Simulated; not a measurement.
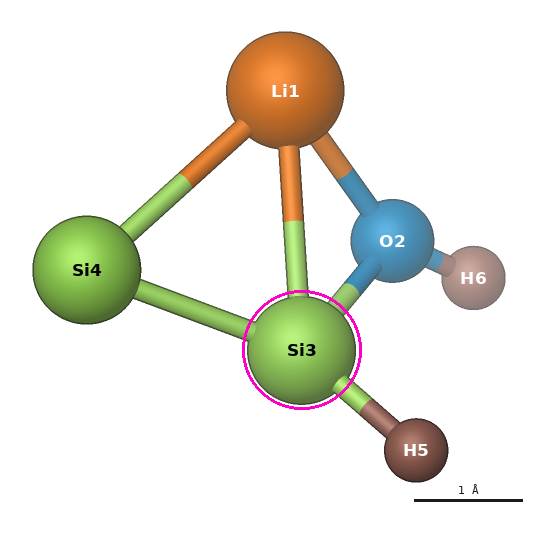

Orthographic view. Distant atoms are faded towards the background colour. The species is neutral and a spin doublet. Computed geometry: PBE0-D4/def2-TZVP optimisation. No frequency run is at hand to confirm it as a minimum.

Which atoms are bonded to the circled atom?

The circled atom is Si3; it is bonded to Li1, O2, Si4, H5.

Which two atoms are farthest apart in space?

Si4 and H6, 4.15 Å.

Which atom is farthest from the viewer?

H6, 1.2 Å behind the mean position.

Of O2 and Si3, which is nearer the viewer?

Si3; the bond to O2 points away from the viewer, so it looks shorter than its 1.75 Å.

The PBE0-D4/def2-TZVP run behind this (6 atoms in its input) took 72 s of wall time on 2 threads of Arm Neoverse V2. The host was shared, so the time is rough. The program was a development build.
